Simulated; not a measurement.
# Bi2BH2: from a guess to a relaxed structure, part 2 of 3

Aim: relax a trial structure of Bi2BH2 and see where it ends.

DFT PBE, scalar-relativistic, plane waves, PAW. Earlier steps stand in the parts before.

## (3) Coarse relaxation

Contents of input.yaml:

```yaml
crystal:
  lattice:
    - [4.14326926, 0.0, 0.0]
    - [-2.07163463, 3.58817644, 0.0]
    - [0.0, 0.0, 6.90250979]
  atoms:
    - { symbol: B, position: [0.0, 0.0, 0.0] }
    - { symbol: Bi, position: [0.33333333, 0.66666667, 0.25709999] }
    - { symbol: Bi, position: [0.66666667, 0.33333333, 0.74290001] }
    - { symbol: H, position: [0.33333333, 0.66666667, 0.6286] }
    - { symbol: H, position: [0.66666667, 0.33333333, 0.3714] }
basis:
  ecutwfc: 420
kpoints:
  mp_grid: { grid: [6, 6, 4] }
hamiltonian:
  xc: pbe
scf:
  occupations: { method: gaussian, width: 0.1 }
  lower_state_search: "off"
output:
  forces: true
  stress: true
  eigenvalues: true
relax:
  adjacent_minimum: "off"
  f_tol: 0.04
  max_steps: 70
  cell: { stress_tol: 0.4 }
```

Launch:

```sh
$ dft run input.yaml --threads 1 --pin off --max-ram 2560MiB --backend cpu --events-out ev --progress --plain --runs-dir out
```

Output:

```text
Warning: RAYON_NUM_THREADS=1 ignored (pool sized by the plan → 1); use --threads N
Engine: dft, aarch64-unknown-linux-gnu
Pseudopotentials: kind: paw
Pseudopotential: B, paw, valence charge 3, recommended cutoff 420 eV (normal), B.paw
Pseudopotential: Bi, paw, valence charge 15, recommended cutoff 420 eV (normal), Bi.paw
Pseudopotential: H, paw, valence charge 1, recommended cutoff 420 eV (normal), H.paw
Functional definition: PBE
  parameter kappa = 0.804
  parameter beta = 0.06672455060314922
  exchange = pbe_x(kappa = kappa, mu = beta*pi^2/3)
  correlation = pbe_c(beta = beta)
Crystal: 5 atoms, lattice volume = 102.618 Å³
Basis set: ecut = 420 eV, 1979 PW (Γ), exchange–correlation on 60×60×96 points (8 copies of the dense FFT grid, shifted against one another)
Bands: 23, of which v1, the nominal top of the filled ones, is band 18 counted from 1 (17 counted from 0)
Symmetry: 12 space group operations
Space group: P-3m1 (ITA 164), of the structure as read, at distance tolerance 4.7e-5 Å
k-points: 24 of 144
Non-local potential: B, projectors of the file, l = 0: 2, l = 1: 2, l = 2: 1
Non-local potential: Bi, projectors of the file, l = 0: 2, l = 1: 2, l = 2: 2, l = 3: 2
Non-local potential: H, projectors of the file, l = 0: 2, l = 1: 1
PAW form: soft (Blöchl's): semilocal exchange-correlation on the pseudo side does not see the compensation charge
PAW one-centre angular grid: B, 110 points (default); XC on 64 Gauss nodes
PAW one-centre angular grid: Bi, 590 points (default); XC on 64 Gauss nodes
PAW one-centre angular grid: H, 110 points (default); XC on 64 Gauss nodes
Initial density: superposition of atomic densities (neutral atoms: chi_scale 0, normalization atom), corrected by the library's trained network
Initial wavefunctions: pseudopotential atomic-orbital guess
Functional: x = pbe(κ = 0.804, μ = 0.2195149727645171), c = pbe(β = 0.06672455060314922)
SCF iter   1: F=—  HF=-24975.381284 eV  |F-HF|=—  |Δ(HF+E_count)|=         —  Δρ=5.73e-3  dr2=1.65e-1  ethr=1.77e-3  ⟨swp⟩=6.3  Hψ=2673  notcnv=0
preconditioner: auto → LDOS  [metal: Δε(μ)=0.043 eV  Ē_g=7.391 eV  σ=0.100 eV  W_gap=0.24  n_scr=22 (ndim 8)  ℏωp=14.2 eV  f_vac=0.011  D(μ)=3.04/eV (n_scr^D=22)  β→1.0]
SCF iter   2: F=—  HF=-24975.357264 eV  |F-HF|=—  |Δ(HF+E_count)|=   2.40e-2  Δρ=2.37e-3  dr2=1.04e-2  ethr=4.71e-4  ⟨swp⟩=2.0  Hψ=830  notcnv=0  defer=22
SCF iter   3: F=—  HF=-24975.357151 eV  |F-HF|=—  |Δ(HF+E_count)|=   1.13e-4  Δρ=2.01e-3  dr2=8.38e-3  ethr=2.96e-5  ⟨swp⟩=2.0  Hψ=955  notcnv=0  defer=22
SCF iter   4: F=—  HF=-24975.355244 eV  |F-HF|=—  |Δ(HF+E_count)|=   1.91e-3  Δρ=3.10e-4  dr2=1.18e-4  ethr=2.40e-5  ⟨swp⟩=2.0  Hψ=921  notcnv=0  defer=22
SCF iter   5: F=—  HF=-24975.355260 eV  |F-HF|=—  |Δ(HF+E_count)|=   1.58e-5  Δρ=8.56e-5  dr2=7.50e-6  ethr=3.36e-7  ⟨swp⟩=3.0  Hψ=961  notcnv=0  defer=22
SCF iter   6: F=—  HF=-24975.355278 eV  |F-HF|=—  |Δ(HF+E_count)|=   1.80e-5  Δρ=2.41e-5  dr2=4.63e-7  ethr=2.14e-8  ⟨swp⟩=2.0  Hψ=939  notcnv=0  defer=22
SCF iter   7: F=-24975.355278 eV  HF=-24975.355278 eV  |F-HF|=2.20e-9  |Δ(HF+E_count)|=   1.93e-7  Δρ=5.74e-6  dr2=2.38e-8  ethr=2.86e-10  ⟨swp⟩=9.9  Hψ=2803  notcnv=0
SCF 1 converged in 7 iterations: F = -24975.355278 eV  dr2 = 2.38e-8
relax step   1: F+E_penalty+E_count = -24975.35527801 eV  Δ(F+E_penalty+E_count) = +0.000e0 eV  max|allowed force component| = 1.393e0 eV/Å  Δτ_max = 0.0000 Å  P = -10.708 GPa  Ω = 102.618 Å³  (7 SCF iters, dr2 threshold 1.00e-7 eV, accepted)
Crystal: 5 atoms, lattice volume = 90.703 Å³
Basis set: ecut = 420 eV, 1763 PW (Γ), exchange–correlation on 60×60×96 points (8 copies of the dense FFT grid, shifted against one another)
Initial density: handed on by an earlier stage of this run
Initial wavefunctions: those handed on with the density
iter 1 solved again at ethr=7.58e-4 eV; its pass at ethr=3.10e-3 eV (dr2=2.65e-1 eV) is discarded
SCF iter   1: F=—  HF=-24976.617991 eV  |F-HF|=—  |Δ(HF+E_count)|=         —  Δρ=1.31e-2  dr2=2.65e-1  ethr=7.58e-4  ⟨swp⟩=1.0  Hψ=3780  notcnv=0
preconditioner: auto → LDOS  [insulator: Δε(μ)=0.220 eV  Ē_g=18.187 eV  σ=0.100 eV  W_gap=0.82  n_scr=22 (ndim 8)  ℏωp=23.1 eV  f_vac=0.016  D(μ)=1.13/eV (n_scr^D=2)  ε∞_Penn≈2.6  β→1.0]
SCF iter   2: F=—  HF=-24976.554100 eV  |F-HF|=—  |Δ(HF+E_count)|=   6.39e-2  Δρ=3.04e-3  dr2=1.15e-2  ethr=7.57e-4  ⟨swp⟩=2.1  Hψ=819  notcnv=0
SCF iter   3: F=—  HF=-24976.553115 eV  |F-HF|=—  |Δ(HF+E_count)|=   9.85e-4  Δρ=6.24e-4  dr2=4.45e-4  ethr=3.28e-5  ⟨swp⟩=2.5  Hψ=878  notcnv=0
SCF iter   4: F=—  HF=-24976.553040 eV  |F-HF|=—  |Δ(HF+E_count)|=   7.50e-5  Δρ=3.39e-4  dr2=2.19e-4  ethr=1.27e-6  ⟨swp⟩=2.0  Hψ=964  notcnv=0
SCF iter   5: F=—  HF=-24976.552988 eV  |F-HF|=—  |Δ(HF+E_count)|=   5.26e-5  Δρ=5.33e-5  dr2=1.92e-6  ethr=6.25e-7  ⟨swp⟩=2.1  Hψ=960  notcnv=0
SCF iter   6: F=-24976.552989 eV  HF=-24976.552989 eV  |F-HF|=4.15e-10  |Δ(HF+E_count)|=   1.69e-6  Δρ=7.80e-6  dr2=3.79e-8  ethr=1.43e-9  ⟨swp⟩=7.3  Hψ=2941  notcnv=0
SCF 2 converged in 6 iterations: F = -24976.552989 eV  dr2 = 3.79e-8
relax step   2: F+E_penalty+E_count = -24976.55298941 eV  Δ(F+E_penalty+E_count) = -1.198e0 eV  max|allowed force component| = 7.211e-1 eV/Å  Δτ_max = 0.1949 Å  P = -7.836 GPa  Ω = 90.703 Å³  energy of the carried Pulay correction = +5.406e-3 eV  (6 SCF iters, dr2 threshold 5.00e-7 eV, accepted)
Crystal: 5 atoms, lattice volume = 78.910 Å³
Basis set: ecut = 420 eV, 1557 PW (Γ), exchange–correlation on 60×60×96 points (8 copies of the dense FFT grid, shifted against one another)
iter 1 solved again at ethr=8.48e-4 eV; its pass at ethr=3.10e-3 eV (dr2=2.97e-1 eV) is discarded
SCF iter   1: F=—  HF=-24976.990867 eV  |F-HF|=—  |Δ(HF+E_count)|=         —  Δρ=1.37e-2  dr2=2.97e-1  ethr=8.48e-4  ⟨swp⟩=1.0  Hψ=3758  notcnv=0
preconditioner: auto → LDOS  [metal: Δε(μ)=0.062 eV  Ē_g=18.802 eV  σ=0.100 eV  W_gap=0.33  n_scr=22 (ndim 8)  ℏωp=24.7 eV  f_vac=0.016  D(μ)=1.80/eV (n_scr^D=10)  β→1.0]
SCF iter   2: F=—  HF=-24976.923293 eV  |F-HF|=—  |Δ(HF+E_count)|=   6.76e-2  Δρ=2.92e-3  dr2=8.56e-3  ethr=8.48e-4  ⟨swp⟩=2.1  Hψ=801  notcnv=0
SCF iter   3: F=—  HF=-24976.924243 eV  |F-HF|=—  |Δ(HF+E_count)|=   9.50e-4  Δρ=6.34e-4  dr2=3.14e-4  ethr=2.45e-5  ⟨swp⟩=2.1  Hψ=724  notcnv=0
SCF iter   4: F=—  HF=-24976.924243 eV  |F-HF|=—  |Δ(HF+E_count)|=   4.78e-7  Δρ=3.10e-4  dr2=8.78e-5  ethr=8.97e-7  ⟨swp⟩=2.0  Hψ=967  notcnv=0
SCF iter   5: F=—  HF=-24976.924211 eV  |F-HF|=—  |Δ(HF+E_count)|=   3.13e-5  Δρ=3.77e-5  dr2=1.53e-6  ethr=2.51e-7  ⟨swp⟩=2.0  Hψ=956  notcnv=0
SCF iter   6: F=-24976.924211 eV  HF=-24976.924211 eV  |F-HF|=3.44e-7  |Δ(HF+E_count)|=   1.10e-7  Δρ=1.88e-5  dr2=4.41e-7  ethr=1.43e-9  ⟨swp⟩=7.6  Hψ=2948  notcnv=0
SCF 3 converged in 6 iterations: F = -24976.924211 eV  dr2 = 4.41e-7
relax step   3: F+E_penalty+E_count = -24976.92421095 eV  Δ(F+E_penalty+E_count) = -3.712e-1 eV  max|allowed force component| = 4.170e-1 eV/Å  Δτ_max = 0.0960 Å  P = +0.657 GPa  Ω = 78.910 Å³  energy of the carried Pulay correction = +1.146e-2 eV  (6 SCF iters, dr2 threshold 5.00e-7 eV, accepted)
Crystal: 5 atoms, lattice volume = 75.708 Å³
Basis set: ecut = 420 eV, 1485 PW (Γ), exchange–correlation on 60×60×96 points (8 copies of the dense FFT grid, shifted against one another)
iter 1 solved again at ethr=1.24e-4 eV; its pass at ethr=3.10e-3 eV (dr2=4.35e-2 eV) is discarded
SCF iter   1: F=—  HF=-24976.852141 eV  |F-HF|=—  |Δ(HF+E_count)|=         —  Δρ=4.90e-3  dr2=4.37e-2  ethr=1.24e-4  ⟨swp⟩=2.0  Hψ=3540  notcnv=0
preconditioner: auto → Resta (q_TF=auto, 2.399 Å⁻¹)  ε∞=2.8  [insulator: Δε(μ)=0.288 eV  Ē_g=18.917 eV  σ=0.100 eV  W_gap=0.75  n_scr=22 (ndim 8)  ℏωp=25.2 eV  f_vac=0.006  D(μ)=1.42/eV (n_scr^D=2)  ε∞_Penn≈2.8]
SCF iter   2: F=—  HF=-24976.846254 eV  |F-HF|=—  |Δ(HF+E_count)|=   5.89e-3  Δρ=3.45e-3  dr2=7.45e-3  ethr=1.24e-4  ⟨swp⟩=2.0  Hψ=621  notcnv=0
SCF iter   3: F=—  HF=-24976.845846 eV  |F-HF|=—  |Δ(HF+E_count)|=   4.08e-4  Δρ=1.50e-3  dr2=2.36e-3  ethr=2.13e-5  ⟨swp⟩=2.0  Hψ=623  notcnv=0
SCF iter   4: F=—  HF=-24976.845860 eV  |F-HF|=—  |Δ(HF+E_count)|=   1.33e-5  Δρ=2.04e-4  dr2=4.08e-5  ethr=6.74e-6  ⟨swp⟩=2.0  Hψ=661  notcnv=0
SCF iter   5: F=—  HF=-24976.845899 eV  |F-HF|=—  |Δ(HF+E_count)|=   3.96e-5  Δρ=6.41e-5  dr2=4.52e-6  ethr=1.16e-7  ⟨swp⟩=2.6  Hψ=970  notcnv=0
SCF iter   6: F=-24976.845904 eV  HF=-24976.845903 eV  |F-HF|=3.62e-7  |Δ(HF+E_count)|=   3.99e-6  Δρ=1.67e-5  dr2=3.22e-7  ethr=1.43e-9  ⟨swp⟩=5.2  Hψ=3043  notcnv=0
SCF 4 converged in 6 iterations: F = -24976.845904 eV  dr2 = 3.22e-7
relax step   4: F+E_penalty+E_count = -24976.84590380 eV  Δ(F+E_penalty+E_count) = +7.831e-2 eV  max|allowed force component| = 9.334e-1 eV/Å  Δτ_max = 0.1291 Å  P = +1.904 GPa  Ω = 75.708 Å³  energy of the carried Pulay correction = +1.324e-2 eV  (6 SCF iters, dr2 threshold 5.00e-7 eV, rejected (line search))
Crystal: 5 atoms, lattice volume = 79.301 Å³
Basis set: ecut = 420 eV, 1569 PW (Γ), exchange–correlation on 60×60×96 points (8 copies of the dense FFT grid, shifted against one another)
iter 1 solved again at ethr=1.14e-4 eV; its pass at ethr=3.10e-3 eV (dr2=3.99e-2 eV) is discarded
SCF iter   1: F=—  HF=-24976.952905 eV  |F-HF|=—  |Δ(HF+E_count)|=         —  Δρ=3.72e-3  dr2=4.10e-2  ethr=1.14e-4  ⟨swp⟩=1.8  Hψ=3414  notcnv=0
preconditioner: auto → LDOS  [metal: Δε(μ)=0.091 eV  Ē_g=18.861 eV  σ=0.100 eV  W_gap=0.45  n_scr=22 (ndim 8)  ℏωp=24.7 eV  f_vac=0.027  D(μ)=1.00/eV (n_scr^D=2)  β→1.0]
SCF iter   2: F=—  HF=-24976.950671 eV  |F-HF|=—  |Δ(HF+E_count)|=   2.23e-3  Δρ=2.55e-3  dr2=1.73e-2  ethr=1.14e-4  ⟨swp⟩=2.6  Hψ=1078  notcnv=0
SCF iter   3: F=—  HF=-24976.947434 eV  |F-HF|=—  |Δ(HF+E_count)|=   3.24e-3  Δρ=8.81e-4  dr2=1.38e-3  ethr=4.95e-5  ⟨swp⟩=2.0  Hψ=1000  notcnv=0
SCF iter   4: F=—  HF=-24976.947111 eV  |F-HF|=—  |Δ(HF+E_count)|=   3.23e-4  Δρ=1.49e-4  dr2=1.75e-5  ethr=3.93e-6  ⟨swp⟩=2.0  Hψ=965  notcnv=0
SCF iter   5: F=—  HF=-24976.947108 eV  |F-HF|=—  |Δ(HF+E_count)|=   2.65e-6  Δρ=3.80e-5  dr2=9.62e-7  ethr=5.00e-8  ⟨swp⟩=2.4  Hψ=812  notcnv=0
SCF iter   6: F=—  HF=-24976.947129 eV  |F-HF|=—  |Δ(HF+E_count)|=   2.11e-5  Δρ=9.67e-6  dr2=6.96e-8  ethr=2.75e-9  ⟨swp⟩=3.0  Hψ=980  notcnv=0
SCF iter   7: F=-24976.947129 eV  HF=-24976.947129 eV  |F-HF|=4.73e-11  |Δ(HF+E_count)|=   2.35e-9  Δρ=1.44e-6  dr2=1.29e-9  ethr=9.14e-12  ⟨swp⟩=4.2  Hψ=2516  notcnv=0
SCF 5 converged in 7 iterations: F = -24976.947129 eV  dr2 = 1.29e-9
relax step   5: F+E_penalty+E_count = -24976.94712939 eV  Δ(F+E_penalty+E_count) = -2.292e-2 eV  max|allowed force component| = 1.791e-2 eV/Å  Δτ_max = 0.0330 Å  P = -0.300 GPa  Ω = 79.301 Å³  energy of the carried Pulay correction = +1.125e-2 eV  (7 SCF iters, accepted)
Crystal: 5 atoms, lattice volume = 79.026 Å³
Basis set: ecut = 420 eV, 1581 PW (Γ), exchange–correlation on 60×60×96 points (8 copies of the dense FFT grid, shifted against one another)
iter 1 solved again at ethr=1.69e-6 eV; its pass at ethr=3.10e-3 eV (dr2=5.92e-4 eV) is discarded
SCF iter   1: F=—  HF=-24976.948832 eV  |F-HF|=—  |Δ(HF+E_count)|=         —  Δρ=6.04e-4  dr2=5.81e-4  ethr=1.69e-6  ⟨swp⟩=2.3  Hψ=3340  notcnv=0
preconditioner: auto → LDOS  [insulator: Δε(μ)=0.216 eV  Ē_g=18.849 eV  σ=0.100 eV  W_gap=0.52  n_scr=22 (ndim 8)  ℏωp=24.7 eV  f_vac=0.020  D(μ)=1.21/eV (n_scr^D=2)  ε∞_Penn≈2.7  β→1.0]
SCF iter   2: F=—  HF=-24976.948744 eV  |F-HF|=—  |Δ(HF+E_count)|=   8.86e-5  Δρ=1.46e-4  dr2=1.08e-5  ethr=1.66e-6  ⟨swp⟩=2.0  Hψ=669  notcnv=0
SCF iter   3: F=—  HF=-24976.948727 eV  |F-HF|=—  |Δ(HF+E_count)|=   1.68e-5  Δρ=2.81e-5  dr2=1.73e-6  ethr=1.43e-9  ⟨swp⟩=7.9  Hψ=2929  notcnv=0
SCF iter   4: F=-24976.948727 eV  HF=-24976.948727 eV  |F-HF|=1.63e-7  |Δ(HF+E_count)|=   1.21e-7  Δρ=1.50e-5  dr2=2.36e-7  ethr=1.43e-9  ⟨swp⟩=6.0  Hψ=2483  notcnv=0
SCF 6 converged in 4 iterations: F = -24976.948727 eV  dr2 = 2.36e-7
relax step   6: F+E_penalty+E_count = -24976.94872665 eV  Δ(F+E_penalty+E_count) = -1.597e-3 eV  max|allowed force component| = 2.832e-2 eV/Å  Δτ_max = 0.0019 Å  P = +0.025 GPa  Ω = 79.026 Å³  energy of the carried Pulay correction = +1.140e-2 eV  (4 SCF iters, dr2 threshold 5.00e-7 eV, accepted)
Basis set: ecut = 420 eV, 1581 PW (Γ), exchange–correlation on 54×54×90 points (8 copies of the dense FFT grid, shifted against one another)
Initial wavefunctions: pseudopotential atomic-orbital guess (no wavefunctions were taken with the density)
iter 1 solved again at ethr=2.27e-7 eV; its pass at ethr=3.10e-3 eV (dr2=7.96e-5 eV) is discarded
SCF iter   1: F=—  HF=-24976.941863 eV  |F-HF|=—  |Δ(HF+E_count)|=         —  Δρ=3.80e-4  dr2=1.62e-5  ethr=2.27e-7  ⟨swp⟩=3.1  Hψ=4268  notcnv=0
preconditioner: auto → LDOS  [insulator: Δε(μ)=0.223 eV  Ē_g=18.852 eV  σ=0.100 eV  W_gap=0.52  n_scr=22 (ndim 8)  ℏωp=24.7 eV  f_vac=0.020  D(μ)=1.21/eV (n_scr^D=2)  ε∞_Penn≈2.7  β→1.0]
SCF iter   2: F=—  HF=-24976.941916 eV  |F-HF|=—  |Δ(HF+E_count)|=   5.29e-5  Δρ=6.06e-5  dr2=2.54e-6  ethr=4.63e-8  ⟨swp⟩=2.0  Hψ=964  notcnv=0
SCF iter   3: F=—  HF=-24976.941930 eV  |F-HF|=—  |Δ(HF+E_count)|=   1.39e-5  Δρ=1.92e-5  dr2=2.83e-7  ethr=7.27e-9  ⟨swp⟩=2.0  Hψ=963  notcnv=0
SCF iter   4: F=—  HF=-24976.941930 eV  |F-HF|=—  |Δ(HF+E_count)|=   9.21e-8  Δρ=4.15e-6  dr2=1.43e-8  ethr=8.08e-10  ⟨swp⟩=2.0  Hψ=955  notcnv=0
SCF iter   5: F=-24976.941930 eV  HF=-24976.941930 eV  |F-HF|=1.11e-9  |Δ(HF+E_count)|=   3.41e-9  Δρ=1.17e-6  dr2=1.46e-9  ethr=9.14e-12  ⟨swp⟩=6.0  Hψ=2374  notcnv=0
SCF 7 converged in 5 iterations: F = -24976.941930 eV  dr2 = 1.46e-9
relax step   7: F+E_penalty+E_count = -24976.94192985 eV  Δ(F+E_penalty+E_count) = +6.797e-3 eV  max|allowed force component| = 2.854e-2 eV/Å  Δτ_max = 0.0000 Å  P = -0.044 GPa  Ω = 79.026 Å³  stress off target by 9.58e-2 GPa  SCF on the basis re-selected at this cell (its energy is not comparable with the rows above)  (5 SCF iters)
basis re-selected at this cell: Δ(F+E_penalty+E_count) = +6.797e-3 eV, ΔP = -0.069 GPa vs the last step (what re-selecting the basis moved, of the pressure what is left beyond the Pulay correction that the steps carried, after the strain that the cell walked since its last selection, with what the two solves' SCF thresholds leave and, on support functions, any second-order correction that the steps lacked; it is no measure of the basis error at this ecutwfc). The dense FFT grid was sized anew with the basis: this SCF ran on 27×27×45 points, the steps before it on 30×30×48, so part of this shift can come from that change (see relax.cell in the input reference). This SCF's stress stands 9.58e-2 GPa from its target on what of the cell is left free (relax.cell.stress_tol is 4.00e-1 GPa) and its largest allowed force component is 2.85e-2 eV/Å (relax.f_tol is 4.00e-2 eV/Å): within both
SCF converged after 5 iterations
Free energy (F): -24976.941930 eV
Harris-Foulkes:  -24976.941930 eV  (|F-HF|=1.11e-9)
Internal energy: -24976.935896 eV  (E = F + TS)
E sigma→0 (E₀):  -24976.938913 eV
Entropy (-TS):   -0.006034 eV (-1.207 meV/atom)
Fermi energy:    9.917745 eV
--- Per-component energies (eV) ---
  E_band       = -189.517285
  E_kinetic    = 672.540666
  E_local      = -3093.372964  (includes V_loc(G=0)·N_el)
  E_nonlocal   = 1138.216635
  E_hartree    = 1008.828932
  E_xc         = -350.660567
  E_vxc        = -347.302498  (∫ρ·V_xc dr)
  E_paw        = -21406.578632  (= ΣΔE_a)
  E_vpaw       = -577.254625  (= ΣTr[D̂ρ^β])
  E_aug_tail   = -0.002937  (compensation charges beyond the density's cutoff)
  E_ewald      = -2945.907029
  E_smearing   = -0.006034  (= −TS)
  E_closure    = 0.000000  (closes the sum)
  Σ components = -24976.941930   (vs F -24976.941930, Δ=0.00e0)
--- Forces (eV/Å), atoms counted from 1 ---
  atom   1  B      0.00000000     0.00000000     0.00000000
  atom   2  Bi    -0.00000000     0.00000000     0.00683549
  atom   3  Bi    -0.00000000     0.00000000    -0.00683549
  atom   4  H     -0.00000000    -0.00000000     0.02853525
  atom   5  H      0.00000000     0.00000000    -0.02853525
  max |Σ_I F_I| component: 5.59e-17 eV/Å
--- Stress (GPa, compression-positive) ---
       -0.095768      -0.000000       0.000000
       -0.000000      -0.095768       0.000000
        0.000000       0.000000       0.058723
  P = ⅓ Tr σ = -0.0443 GPa (-0.443 kbar)
--- Band table (eV; the first three rows and the last of 24) ---
  k-point 0: bands = ["-12.9078", "-12.9051", "-12.9006", "-12.9006", "-12.9000", "-12.9000", "-12.8675", "-12.8675", "-12.8290", "-12.8290", "-3.7502", "-1.3049", "2.9207", "9.1589", "10.1697", "10.1697", "10.6043", "11.7253", "11.9941", "11.9941", "13.5338", "14.6832", "15.1924"]
  k-point 1: bands = ["-12.9097", "-12.9028", "-12.9025", "-12.9025", "-12.8997", "-12.8997", "-12.8646", "-12.8646", "-12.8303", "-12.8303", "-3.6263", "-1.6887", "3.7520", "7.9757", "10.1530", "10.1530", "10.4311", "12.1137", "12.1137", "12.2491", "13.1843", "14.8952", "14.8952"]
  k-point 2: bands = ["-12.9107", "-12.9021", "-12.9021", "-12.9016", "-12.9016", "-12.9014", "-12.8615", "-12.8615", "-12.8317", "-12.8317", "-3.4607", "-2.0670", "5.1868", "6.2783", "10.1373", "10.1373", "10.3957", "12.2497", "12.2497", "12.7009", "12.8186", "14.6061", "14.6061"]
  k-point 23: bands = ["-12.9332", "-12.9144", "-12.9144", "-12.8617", "-12.8580", "-12.8580", "-12.8515", "-12.8407", "-12.8260", "-12.8260", "-0.3737", "-0.3737", "3.0268", "4.3788", "4.3788", "6.4711", "9.5731", "9.5731", "11.8442", "11.8442", "12.7627", "13.5681", "16.7602"]
--- Relaxed structure (6 steps of the walk, 5 accepted, 1 SCFs on fresh bases) ---
  F+E_penalty+E_count = -24976.94192985 eV   max|allowed force component| = 2.854e-2 eV/Å   (the final SCF, on the basis selected at the relaxed cell)
  cell:  # Å, volume = 79.0258 Å³
    - [3.7537634669927504, 6.810476210077884e-34, -4.999620822483717e-33]
    - [-1.8768817334963752, 3.250854522213671, -2.0689216127050394e-17]
    - [-1.0979340608889328e-32, -3.979946899885294e-17, 6.475964583392107]
  atoms:
    - { symbol: B, position: [-1.6899210943136264e-34, 4.472861489753225e-35, 8.042169141386735e-19] }
    - { symbol: Bi, position: [0.3333333333333333, 0.6666666666666666, 0.21946810328852845] }
    - { symbol: Bi, position: [0.6666666666666666, 0.3333333333333333, 0.7805318967114715] }
    - { symbol: H, position: [0.3333333333333333, 0.6666666666666666, 0.6232619580301803] }
    - { symbol: H, position: [0.6666666666666666, 0.3333333333333333, 0.37673804196981986] }
```

It took 20 s on 1 thread of Arm Neoverse V2, shared host; peak memory 0.38 GiB.

Relaxation path:

```
step  E - E(step 1) (eV/cell)  largest force component (eV/Å)  pressure (GPa)  volume (Å³)
   1                   0.0000                          1.3929          -10.71       102.62
   2                  -1.1977                          0.7211           -7.84        90.70
   3                  -1.5689                          0.4170            0.66        78.91
   4                  -1.4906                          0.9334            1.90        75.71
   5                  -1.5919                          0.0179           -0.30        79.30
   6                  -1.5934                          0.0283            0.02        79.03
   7                  -1.5867                          0.0285           -0.04        79.03
```

Step 1 is the start. Step 7 repeats the geometry before it on a plane-wave basis chosen anew for that cell, so its energy need not be comparable with the rows above. Step 4 was tried and not accepted.

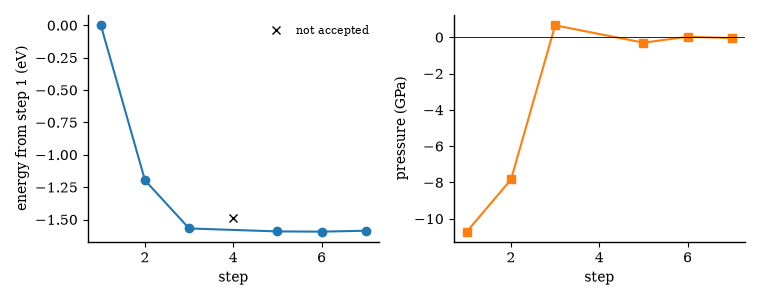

Energy and pressure along the relaxation.

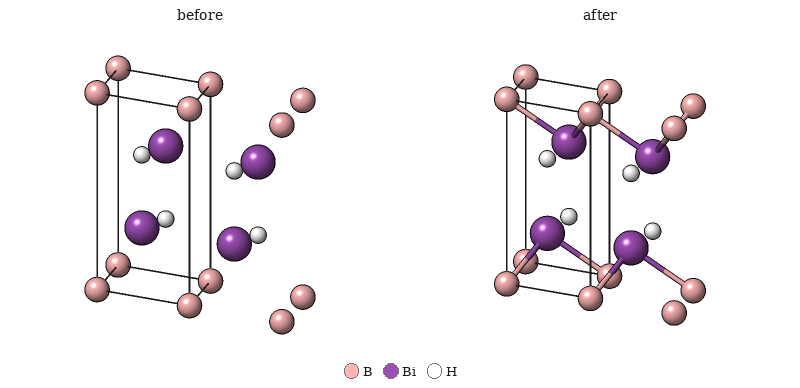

The structure before (left) and after (right) the relaxation, drawn at the same scale.

|  | before | after | change |
| --- | --- | --- | --- |
| a (Å) | 4.143 | 3.754 | -9.4 % |
| b (Å) | 4.143 | 3.754 | -9.4 % |
| c (Å) | 6.903 | 6.476 | -6.2 % |
| volume (Å³/atom) | 20.52 | 15.81 | -23.0 % |
| shortest distance (Å) | 2.519 | 2.395 | -4.9 % |
| space group (0.01 Å) | P-3m1 | P-3m1 | same |

Forces and stress were held to the start's 12 operations: a distortion of lower symmetry was not tested.

(Part 2 of 3 ends here.)
